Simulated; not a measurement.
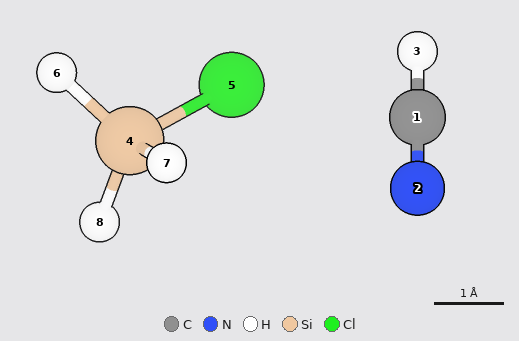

This is the input geometry for a relaxation of CH$_{4}$ClNSi (coarse preliminary run). The picture is a ball-and-stick view, seen at a tilt.

Method: RKS PBE-D4/def2-SVP.

Input
```yaml
crystal:
  periodic: [false, false, false]
  atoms:
    - {symbol: C, position_ang: [-0.128200, -0.023500, -2.592100]}
    - {symbol: N, position_ang: [-0.980600, -0.773900, -2.532000]}
    - {symbol: H, position_ang: [0.661300, 0.678400, -2.647000]}
    - {symbol: Si, position_ang: [0.071900, -0.079200, 1.651800]}
    - {symbol: Cl, position_ang: [0.309900, 1.336000, 0.240500]}
    - {symbol: H, position_ang: [1.202300, 0.037700, 2.570800]}
    - {symbol: H, position_ang: [0.048300, -1.370400, 0.978800]}
    - {symbol: H, position_ang: [-1.184900, 0.194900, 2.329300]}
basis:
  gaussian: {orbitals: def2-SVP}
hamiltonian: {xc: pbe, dispersion: d4}
relax: {f_tol: 0.03, max_steps: 250}
```

Command:
```bash
dft run in.yaml --threads 4 --pin off --events-out ev --progress --plain --max-ram 9574MiB
```

**Predict the outcome.**

The atom that moves furthest after the best rigid fit is H3 (1.05 Å). By element the largest moves are H 1.05 Å, N 0.78 Å, Cl 0.52 Å, C 0.27 Å, Si 0.15 Å. Among the contacts that change: Si4–Cl5 2.013 → 2.099 Å, Si4–H8 1.454 → 1.498 Å, Si4–H6 1.462 → 1.498 Å, C1–H3 1.058 → 1.093 Å. After 10 geometry steps the energy has fallen by 0.266 eV. The largest force component goes from 2.9 to 0.019 eV/Å.

Step by step:

```
step  E − E(0), eV  largest force component, eV/Å
   0        0.0000                         2.9057
   1       -0.1956                         0.4893
   2       -0.2101                         0.3654
   3       -0.2156                         0.3246
   4       -0.2208                         0.6856
   5       -0.2305                         0.6944
   6       -0.2388                         0.7859
   7       -0.2434                         1.1353
   8       -0.2603                         0.5666
   9       -0.2641                         0.2213
  10       -0.2660                         0.0194
```

The structure at the end:

```xyz
8

C    -0.2927   -0.2085   -2.4860
N    -0.7152   -1.0006   -3.2325
H     0.0940    0.5233   -1.7715
Si    0.1462    0.0282    1.5794
Cl    0.6856    1.6687    0.3860
H     1.2019   -0.1524    2.6264
H     0.0626   -1.1757    0.6899
H    -1.1824    0.3170    2.2085
```

After the run, drawn alike:

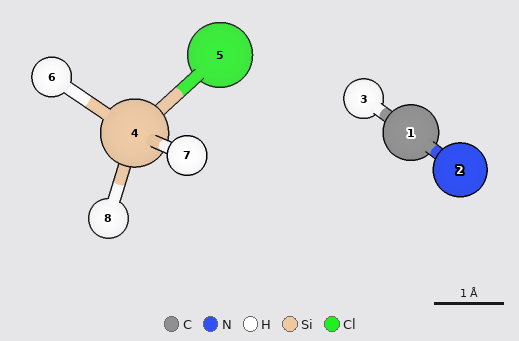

Limits of the set-up: the start holds two separate molecules, 3.0 Å apart at their closest, whose relative position is a soft coordinate.

Timing: the run behind this (8 atoms in its input) needed 8.5 s (wall time) on 4 threads of Arm Neoverse V2. The host was shared with other jobs. The program was a development build.
